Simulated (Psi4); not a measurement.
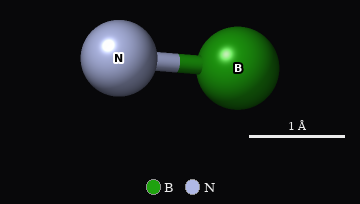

**Figure 1.** The input geometry (ball-and-stick view, seen at a tilt).

## Run report: BN (charge +1), geometry relaxation (part 1 of 3)

The run: geometry relaxation of BN (boron nitride), charge +1, multiplicity 2. Method and program: r2SCAN/aug-cc-pVDZ, UKS (Psi4 1.11).

The geometry was optimised with r2SCAN/aug-cc-pVDZ.

**The input (run.py)**
```python
import psi4

psi4.set_memory(1600000000)
psi4.set_num_threads(1)
psi4.core.set_output_file('run.log', False)

geom = psi4.geometry("""
1 2
B
N 1 1.328018
symmetry c1
""")

psi4.set_options({
    'reference': 'uks',
})

e_tot, wfn = psi4.optimize("r2scan/aug-cc-pVDZ", return_wfn=True)
print('E =', round(e_tot, 9))
geom.save_xyz_file('final.xyz', False)
```

Hardware: 1 thread of Intel Xeon @ 2.50GHz (Skylake/Cascade Lake), 192 GiB of memory available, shared host.

Launched with:
```bash
python run.py
```

**Log**
```
gradient() will perform analytic gradient computation.

   => Loading Basis Set <=

    Name: AUG-CC-PVDZ
    Role: ORBITAL
    Keyword: BASIS

         ---------------------------------------------------------
                                   SCF
                              UKS Reference
                        1 Threads,   1525 MiB Core
         ---------------------------------------------------------

  ==> Geometry <==

    Molecular point group: c1
    Full point group: C_inf_v

    Geometry (in Angstrom), charge = 1, multiplicity = 2:

       Center              X                  Y                   Z               Mass
    ------------   -----------------  -----------------  -----------------  -----------------
         B            0.000000000000     0.000000000000    -0.743485218350    11.009305360000
         N            0.000000000000     0.000000000000     0.584532781650    14.003074004430

  Running in c1 symmetry.

  Rotational constants: A = ************  B =      1.55082  C =      1.55082 [cm^-1]
  Rotational constants: A = ************  B =  46492.29466  C =  46492.29466 [MHz]
  Nuclear repulsion =   13.946499500345629

  Charge       = 1
  Multiplicity = 2
  Electrons    = 11
  Nalpha       = 6
  Nbeta        = 5

  ==> Algorithm <==

  SCF Algorithm Type is DF.
  DIIS enabled.
  MOM disabled.
  Fractional occupation disabled.
  Guess Type is SAD.
  Energy threshold   = 1.00e-08
  Density threshold  = 1.00e-08
  Integral threshold = 1.00e-12

  ==> Primary Basis <==

  Basis Set: AUG-CC-PVDZ
    Blend: AUG-CC-PVDZ
    Number of shells: 18
    Number of basis functions: 46
    Number of Cartesian functions: 50
    Spherical Harmonics?: true
    Max angular momentum: 2

  ==> DFT Potential <==

   => LibXC <=

    Version 7.1.2

   => Composite Functional: R2SCAN <=

    r2SCAN Meta-GGA XC Functional  (0.1021/acs.jpclett.0c02405)

    Deriv               =              1
    GGA                 =           TRUE
    Meta                =           TRUE

    Exchange Hybrid     =          FALSE
    MP2 Hybrid          =          FALSE

   => Exchange Functionals <=

    1.0000   XC_MGGA_X_R2SCAN

   => Correlation Functionals <=

    1.0000   XC_MGGA_C_R2SCAN

   => LibXC Density Thresholds  <==

    XC_MGGA_C_R2SCAN:  1.00E-15
    XC_MGGA_X_R2SCAN:  1.00E-11

   => Molecular Quadrature <=

    Radial Scheme          =       TREUTLER
    Pruning Scheme         =           NONE
    Nuclear Scheme         =       TREUTLER

    Blocking Scheme        =         OCTREE
    BS radius alpha        =              1
    Pruning alpha          =              1
    Radial Points          =             75
    Spherical Points       =            302
    Total Points           =          44636
    Total Blocks           =            413
    Max Points             =            256
    Max Functions          =             46
    Weights Tolerance      =       1.00E-15

   => Loading Basis Set <=

    Name: (AUG-CC-PVDZ AUX)
    Role: JKFIT
    Keyword: DF_BASIS_SCF

  ==> Integral Setup <==

  DFHelper Memory: AOs need 0.003 GiB; user supplied 0.971 GiB.
  SCF_SUBTYPE=INCORE selected. In-core MEM_DF algorithm will be used.
  Using in-core AOs.

  ==> MemDFJK: Density-Fitted J/K Matrices <==

    J tasked:                   Yes
    K tasked:                    No
    wK tasked:                   No
    Memory [MiB]:               994
    Algorithm:                 Core
    Schwarz Cutoff:           1E-12
    Mask sparsity (%):       0.0000
    Fitting Condition:        1E-10

   => Auxiliary Basis Set <=

  Basis Set: (AUG-CC-PVDZ AUX)
    Blend: AUG-CC-PVDZ-JKFIT
    Number of shells: 56
    Number of basis functions: 172
    Number of Cartesian functions: 202
    Spherical Harmonics?: true
    Max angular momentum: 3

  Cached 100.0% of DFT collocation blocks in 0.147 [GiB].

  Minimum eigenvalue in the overlap matrix is 2.7014712822E-03.
  Reciprocal condition number of the overlap matrix is 6.4640612027E-04.
    Using symmetric orthogonalization.

  ==> Pre-Iterations <==

  SCF Guess: Superposition of Atomic Densities via on-the-fly atomic UHF (no occupation information).

   -------------------------
    Irrep   Nso     Nmo
   -------------------------
     A         46      46
   -------------------------
    Total      46      46
   -------------------------

  ==> Iterations <==

                           Total Energy        Delta E     RMS |[F,P]|

   @DF-UKS iter SAD:   -78.78438742334365   -7.87844e+01   0.00000e+00
   @DF-UKS iter   1:   -78.67617351214331    1.08214e-01   1.35370e-02 DIIS/ADIIS
   @DF-UKS iter   2:   -75.55723380940225    3.11894e+00   4.04323e-02 DIIS/ADIIS
   @DF-UKS iter   3:   -78.90172399776213   -3.34449e+00   4.64712e-03 DIIS/ADIIS
   @DF-UKS iter   4:   -78.91849738025938   -1.67734e-02   1.95426e-03 DIIS/ADIIS
   @DF-UKS iter   5:   -78.92283009198644   -4.33271e-03   5.03368e-04 DIIS/ADIIS
   @DF-UKS iter   6:   -78.92304148662137   -2.11395e-04   2.34332e-04 DIIS/ADIIS
   @DF-UKS iter   7:   -78.92311093324911   -6.94466e-05   4.18624e-05 DIIS
   @DF-UKS iter   8:   -78.92311664341392   -5.71016e-06   1.61104e-05 DIIS
   @DF-UKS iter   9:   -78.92311930738462   -2.66397e-06   2.08826e-05 DIIS
   @DF-UKS iter  10:   -78.92311209832295    7.20906e-06   1.70013e-05 DIIS
   @DF-UKS iter  11:   -78.92311162674426    4.71579e-07   6.83880e-06 DIIS
   @DF-UKS iter  12:   -78.92311168822812   -6.14839e-08   8.21658e-07 DIIS
   @DF-UKS iter  13:   -78.92311168963290   -1.40479e-09   1.66646e-07 DIIS
   @DF-UKS iter  14:   -78.92311169012470   -4.91795e-10   1.59502e-07 DIIS
   @DF-UKS iter  15:   -78.92311169076898   -6.44278e-10   1.58073e-07 DIIS
   @DF-UKS iter  16:   -78.92311170411629   -1.33473e-08   1.63476e-07 DIIS
   @DF-UKS iter  17:   -78.92311180964435   -1.05528e-07   8.84874e-07 DIIS
   @DF-UKS iter  18:   -78.92311182808454   -1.84402e-08   2.83210e-06 DIIS
   @DF-UKS iter  19:   -78.92311180310681    2.49777e-08   4.34051e-06 DIIS
   @DF-UKS iter  20:   -78.92311179766619    5.44061e-09   4.35273e-06 DIIS
   @DF-UKS iter  21:   -78.92311181972033   -2.20541e-08   3.07191e-06 DIIS
   @DF-UKS iter  22:   -78.92311182812749   -8.40716e-09   2.46039e-06 DIIS
   @DF-UKS iter  23:   -78.92311183315998   -5.03249e-09   1.88958e-06 DIIS
   @DF-UKS iter  24:   -78.92311183716895   -4.00897e-09   1.22374e-06 DIIS
   @DF-UKS iter  25:   -78.92311183784557   -6.76621e-10   1.06037e-06 DIIS
   @DF-UKS iter  26:   -78.92311183770875    1.36822e-10   1.08349e-06 DIIS
   @DF-UKS iter  27:   -78.92311183464841    3.06034e-09   5.53840e-07 DIIS
   @DF-UKS iter  28:   -78.92311183658593   -1.93752e-09   1.42749e-07 DIIS
   @DF-UKS iter  29:   -78.92311183873427   -2.14834e-09   6.64744e-08 DIIS
   @DF-UKS iter  30:   -78.92311183919435   -4.60076e-10   2.48920e-08 DIIS
   @DF-UKS iter  31:   -78.92311183933064   -1.36296e-10   1.64493e-08 DIIS
   @DF-UKS iter  32:   -78.92311183943518   -1.04535e-10   1.69527e-08 DIIS
   @DF-UKS iter  33:   -78.92311183945112   -1.59446e-11   1.04380e-08 DIIS
   @DF-UKS iter  34:   -78.92311183945139   -2.70006e-13   1.29325e-09 DIIS
  Energy and wave function converged.

  ==> Post-Iterations <==

   Electrons on quadrature grid:
      Nalpha   =    6.0000001394 ; deviation = 1.394e-07
      Nbeta    =    5.0000002470 ; deviation = 2.470e-07
      Ntotal   =   11.0000003864 ; deviation = 3.864e-07

   @Spin Contamination Metric:   6.681421981E-03
   @S^2 Expected:                7.500000000E-01
   @S^2 Observed:                7.566814220E-01
   @S   Expected:                5.000000000E-01
   @S   Observed:                5.000000000E-01

    Orbital Energies [Eh]
    ---------------------

    Alpha Occupied:

       1A    -14.612184     2A     -7.180630     3A     -1.167411
       4A     -0.709138     5A     -0.683487     6A     -0.630472

    Alpha Virtual:

       7A     -0.595370     8A     -0.390734     9A     -0.357260
      10A     -0.134974    11A     -0.118502    12A     -0.097652
      13A     -0.094200    14A     -0.039977    15A     -0.006984
      16A     -0.004154    17A     -0.003484    18A     -0.001382
      19A      0.001889    20A      0.064404    21A      0.074643
      22A      0.080615    23A      0.172297    24A      0.176885
      25A      0.184328    26A      0.207802    27A      0.357335
      28A      0.364153    29A      0.375124    30A      0.454138
      31A      0.474008    32A      0.590361    33A      0.592555
      34A      0.673436    35A      0.677909    36A      0.710635
      37A      0.888041    38A      0.906044    39A      0.974642
      40A      1.174630    41A      1.660846    42A      1.909027
      43A      1.909594    44A      1.966938    45A      2.002888
      46A      2.332620

    Beta Occupied:

       1A    -14.594075     2A     -7.176769     3A     -1.105857
       4A     -0.683845     5A     -0.615026

    Beta Virtual:

       6A     -0.584189     7A     -0.555835     8A     -0.354198
       9A     -0.305365    10A     -0.126466    11A     -0.109662
      12A     -0.093944    13A     -0.087316    14A     -0.030891
      15A      0.004185    16A      0.004225    17A      0.008615
      18A      0.011528    19A      0.019917    20A      0.075948
      21A      0.084794    22A      0.095315    23A      0.180670
      24A      0.182683    25A      0.191479    26A      0.230267
      27A      0.378030    28A      0.393185    29A      0.394232
      30A      0.474955    31A      0.485014    32A      0.599284
      33A      0.611016    34A      0.677575    35A      0.723280
      36A      0.744560    37A      0.912287    38A      0.919123
      39A      0.979335    40A      1.202996    41A      1.681116
      42A      1.956901    43A      1.974402    44A      2.001746
      45A      2.011571    46A      2.353295

    Final Occupation by Irrep:
              A
    DOCC [     5 ]
    SOCC [     1 ]
    NA   [     6 ]
    NB   [     5 ]

  @DF-UKS Final Energy:   -78.92311183945139

   => Energetics <=

    Nuclear Repulsion Energy =             13.9464995003456291
    One-Electron Energy =                -129.7676746058279775
    Two-Electron Energy =                  47.3023044794403944
    DFT Exchange-Correlation Energy =     -10.4042412134094278
    Empirical Dispersion Energy =           0.0000000000000000
    VV10 Nonlocal Energy =                  0.0000000000000000
    Total Energy =                        -78.9231118394513942

  UHF NO Occupations:
  HONO-2 :    4  A 1.9989083
  HONO-1 :    5  A 1.9985356
  HONO-0 :    6  A 1.0000000
  LUNO+0 :    7  A 0.0014644
  LUNO+1 :    8  A 0.0010917
  LUNO+2 :    9  A 0.0007861
  LUNO+3 :   10  A 0.0000003

Computation Completed

Properties will be evaluated at   0.000000,   0.000000,   0.000000 [a0]

Properties computed using the SCF density matrix

 Multipole Moments:

 ------------------------------------------------------------------------------------
     Multipole            Electronic (a.u.)      Nuclear  (a.u.)        Total (a.u.)
 ------------------------------------------------------------------------------------

 L = 1.  Multiply by 2.5417464519 to convert [e a0] to [Debye]
 Dipole X            :         -0.0000000            0.0000000           -0.0000000
 Dipole Y            :         -0.0000000            0.0000000           -0.0000000
 Dipole Z            :         -2.3853136            0.7073309           -1.6779828
 Magnitude           :                                                    1.6779828

 ------------------------------------------------------------------------------------

	total time  =         12 seconds =       0.20 minutes

         ------------------------------------------------------------
                                   SCF GRAD
         ------------------------------------------------------------

  ==> Geometry <==

    Molecular point group: c1
    Full point group: C_inf_v

    Geometry (in Angstrom), charge = 1, multiplicity = 2:

       Center              X                  Y                   Z               Mass
    ------------   -----------------  -----------------  -----------------  -----------------
         B            0.000000000000     0.000000000000    -0.743485218350    11.009305360000
         N            0.000000000000     0.000000000000     0.584532781650    14.003074004430

  Nuclear repulsion =   13.946499500345629

  ==> Basis Set <==

  Basis Set: AUG-CC-PVDZ
    Blend: AUG-CC-PVDZ
    Number of shells: 18
    Number of basis functions: 46
    Number of Cartesian functions: 50
    Spherical Harmonics?: true
    Max angular momentum: 2

  ==> DFJKGrad: Density-Fitted SCF Gradients <==

    Gradient:                    1
    J tasked:                  Yes
    K tasked:                   No
    wK tasked:                  No
    Integrals threads:           1
    Memory [MiB]:             1144
    Schwarz Cutoff:          1E-12
    Fitting Condition:       1E-10

   => Auxiliary Basis Set <=

  Basis Set: (AUG-CC-PVDZ AUX)
    Blend: AUG-CC-PVDZ-JKFIT
    Number of shells: 56
    Number of basis functions: 172
    Number of Cartesian functions: 202
    Spherical Harmonics?: true
    Max angular momentum: 3

   => Molecular Quadrature <=

    Radial Scheme          =       TREUTLER
    Pruning Scheme         =           NONE
    Nuclear Scheme         =       TREUTLER

    Blocking Scheme        =         OCTREE
    BS radius alpha        =              1
    Pruning alpha          =              1
    Radial Points          =             75
    Spherical Points       =            302
    Total Points           =          44636
    Total Blocks           =            413
    Max Points             =            256
    Max Functions          =             46
    Weights Tolerance      =       1.00E-15

  -Total Gradient:
     Atom            X                  Y                   Z
    ------   -----------------  -----------------  -----------------
       1       -0.000000000009     0.000000000403     0.015071496874
       2       -0.000000000002    -0.000000000335    -0.016078978774

	total time  =          1 seconds =       0.02 minutes

    			-----------------------------------------

    			 OPTKING 3.0: for geometry optimizations

    			        with contributions from

    			-----------------------------------------

	                            ===> Fragment 1 <==

	 Z (Atomic Numbers)          Masses                          Geom
	       5.000000            11.009305          0.00000000  0.00000000 -1.40498344
	       7.000000            14.003074          0.00000000  0.00000000  1.10460687

	 - Coordinate -           - BOHR/RAD -       - ANG/DEG -
	 R(1,2)           =         2.509590           1.328018

	        --- Internal Coordinate Step in ANG or DEG, aJ/ANG or AJ/DEG ---
	-------------------------------------------------------------------------------
	           Coordinate      Previous         Force          Change          New
	           ----------      --------        ------          ------        ------
	               R(1,2)       1.32802        0.12832        0.01373       1.34175
	-------------------------------------------------------------------------------

	                                 ==> Convergence Check <==

	Measures of convergence in internal coordinates in au.

	Criteria marked as inactive (o), active & met (*), and active & unmet ( ).

	----------------------------------------------------------------------------------------------~
	   Step    Total Energy     Delta E     Max Force     RMS Force      Max Disp      RMS Disp   ~
	----------------------------------------------------------------------------------------------~
	  Convergence Criteria     1.00e-06 *    3.00e-04 *             o    1.20e-03 *             o~
	----------------------------------------------------------------------------------------------~
	     1     -78.92311184   -7.89e+01      1.56e-02      1.56e-02 o    2.60e-02      2.60e-02 o  ~
	----------------------------------------------------------------------------------------------

Next Geometry in Ang
	Fragment 1 (Ang)

	    B   0.0000000000   0.0000000000  -0.7503516974
	    N   0.0000000000   0.0000000000   0.5913992607

    Structure for next step:
    Molecular point group: c1
    Full point group: C_inf_v

    Geometry (in Angstrom), charge = 1, multiplicity = 2:

    B
    N             1    1.341751

gradient() will perform analytic gradient computation.

  ==> Geometry <==

    Molecular point group: c1
    Full point group: C_inf_v

    Geometry (in Angstrom), charge = 1, multiplicity = 2:

       Center              X                  Y                   Z               Mass
    ------------   -----------------  -----------------  -----------------  -----------------
         B            0.000000000000     0.000000000000    -0.751173556441    11.009305360000
         N            0.000000000000     0.000000000000     0.590577401691    14.003074004430

  Running in c1 symmetry.

  Rotational constants: A = ************  B =      1.51923  C =      1.51923 [cm^-1]
  Rotational constants: A = ************  B =  45545.45830  C =  45545.45830 [MHz]
  Nuclear repulsion =   13.803755653166641

  Charge       = 1
  Multiplicity = 2
  Electrons    = 11
  Nalpha       = 6
  Nbeta        = 5

  ==> Algorithm <==

  SCF Algorithm Type is DF.
  DIIS enabled.
  MOM disabled.
  Fractional occupation disabled.
  Guess Type is READ.
  Energy threshold   = 1.00e-08
  Density threshold  = 1.00e-08
  Integral threshold = 1.00e-12

   => Molecular Quadrature <=

    Radial Scheme          =       TREUTLER
    Pruning Scheme         =           NONE
    Nuclear Scheme         =       TREUTLER
```

The Psi4 run behind this (2 atoms in its input) took 26 s on one thread of Intel Xeon Platinum 8259CL (Skylake/Cascade Lake). The machine was shared with other jobs, which can slow a run.
